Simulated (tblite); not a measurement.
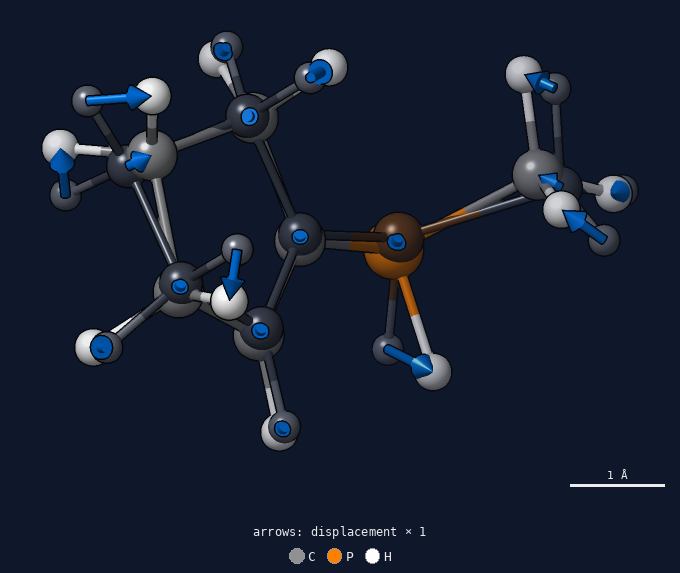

A relaxation of C$_{6}$H$_{11}$P. The starting structure is drawn faded, the final one solid; blue arrows show the displacements, at their true length. The two geometries are superimposed by the best rigid fit.

A ball-and-stick model, seen at a tilt.

Level of theory: GFN2-xTB geometry optimisation, gas phase in tblite. 

Q: Describe the change and its energy.

A: An H atom moves most after the best rigid fit: 0.98 Å. By element the largest moves are H 0.98 Å, C 0.32 Å, P 0.24 Å. Some distances before and after: C–H 1.136 → 1.088 Å, H–P 1.440 → 1.400 Å, C–H 1.120 → 1.094 Å, C–H 1.099 → 1.077 Å. Among the angles between lasting bonds that change: C–P–H 114.5° → 94.7°, C–P–H 114.6° → 95.6°, C–P–C 113.2° → 98.6°. Among other motions, torsion angles change about C–C by about 25°, C–C by about 25°. After 116 geometry steps the energy has fallen by 1.369 eV.

Cost: the GFN2-xTB geometry optimisation behind this (18 atoms in its input) took 0.55 s of wall time on one thread of Intel Xeon 6975P-C, with a peak memory of 0.18 GiB. The host was shared with other jobs.
